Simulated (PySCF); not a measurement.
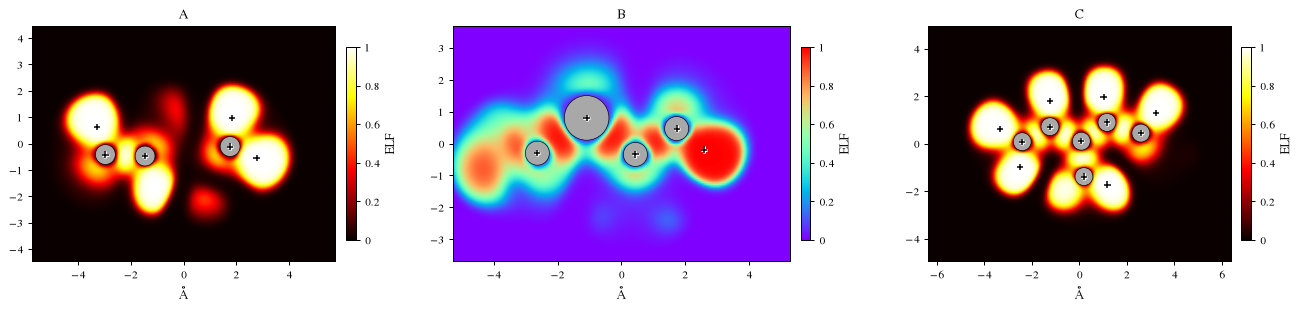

The electron localisation function of 3 systems, each on a plane through atoms (crosses mark nuclei in the plane; grey discs cover the cores).

All numbers below come from PySCF 2.14.0, PBE0/pcSseg-1, SCF density, gas phase, non-relativistic.

System 1: C$_{4}$H$_{11}$NSi (SMILES [H]/N=C\[SiH2]C(C)C), the plane of atoms C3, C2 and Si4. Geometry: GFN2-xTB.

```tsv
atom	x (Å)	y (Å)	z (Å)
C	-0.7789	1.1742	0.8040
C	-0.7900	0.1131	-0.2963
C	-1.9994	-0.8039	-0.1348
Si	0.8350	-0.8914	-0.3240
C	2.2556	0.3266	-0.6884
N	3.2305	0.6475	0.0403
H	-1.6941	1.7649	0.7751
H	-0.7102	0.7088	1.7857
H	0.0664	1.8502	0.6864
H	-0.8943	0.6325	-1.2564
H	-2.0429	-1.5328	-0.9410
H	-2.9243	-0.2277	-0.1439
H	-1.9481	-1.3442	0.8081
H	1.0783	-1.5297	0.9764
H	0.8106	-1.8922	-1.3953
H	2.2401	0.8353	-1.6535
H	3.2586	0.1809	0.9477
```

System 2: C$_{9}$H$_{13}$B (SMILES C=C/C1=C/C/C=C\BCC1), the plane of atoms C3, C4 and C5. Geometry: GFN2-xTB.

```csv
atom,x (Å),y (Å),z (Å)
C,3.0619,0.3935,-0.7661
C,1.9288,1.0730,-0.6249
C,0.7575,0.6695,0.1387
C,-0.2909,1.4987,0.2064
C,-1.5465,1.2802,0.9903
C,-2.4827,0.2118,0.4947
C,-2.2356,-0.7617,-0.3787
B,-0.9718,-1.2403,-1.1243
C,0.3406,-1.6909,-0.3568
C,0.7230,-0.7008,0.7547
H,3.2322,-0.5664,-0.3105
H,3.8777,0.7842,-1.3503
H,1.8401,2.0385,-1.1096
H,-0.2367,2.4430,-0.3208
H,-2.1059,2.2193,1.0278
H,-1.2922,1.0291,2.0290
H,-3.4787,0.3122,0.9164
H,-3.1017,-1.3736,-0.6319
H,-1.0535,-1.4227,-2.2824
H,0.1788,-2.6795,0.0850
H,1.1842,-1.7955,-1.0414
H,1.6917,-0.9558,1.1882
H,-0.0250,-0.7389,1.5455
```

System 3: C$_{5}$H$_{13}$FSSi, the plane of atoms H14, C5 and H15. Geometry: GFN2-xTB.

```xyz
21

C     3.3909    0.3045    0.8565
C     2.2511   -0.2221    0.0075
S     0.6725    0.5364    0.5567
C    -0.5508   -0.6846   -0.0507
C    -0.5399   -0.7750   -1.5632
F    -0.1907   -1.9336    0.4573
Si   -2.2650   -0.2370    0.7297
C    -2.7805    1.4773    0.1145
H     3.4764    1.3836    0.7492
H     3.2174    0.0751    1.9051
H     4.3273   -0.1552    0.5458
H     2.1392   -1.2994    0.1256
H     2.3990    0.0261   -1.0443
H    -1.3206   -1.4577   -1.8949
H    -0.7229    0.2100   -1.9836
H     0.4170   -1.1465   -1.9280
H    -3.1790   -1.2876    0.2671
H    -2.0830   -0.2939    2.1784
H    -3.0233    1.4677   -0.9446
H    -3.6584    1.8274    0.6475
H    -1.9855    2.2016    0.2679
```

Question: Which map belongs to which system?

Answer: Panel A is system 3, C$_{5}$H$_{13}$FSSi: the plane holds C and H. C–C (1.52 Å): the ELF peaks at about 0.95 between the atoms; a covalent bond. Panel B is system 1, C$_{4}$H$_{11}$NSi: the plane holds C, Si and H. C–C (1.53 Å): the ELF peaks at about 0.95 between the atoms (localised, covalent bonding). Panel C is system 2, C$_{9}$H$_{13}$B: the plane holds C and H. C–C (1.33 Å): the ELF peaks at about 0.95 between the atoms (a multiple bond).

Time and hardware: 3 timed runs behind this (PBE0/pcSseg-1 NMR shielding; inputs of 17 to 23 atoms) needed 49 s to 2.1 min of wall time each, on one thread of Arm Neoverse N1. The hosts were shared with other jobs.
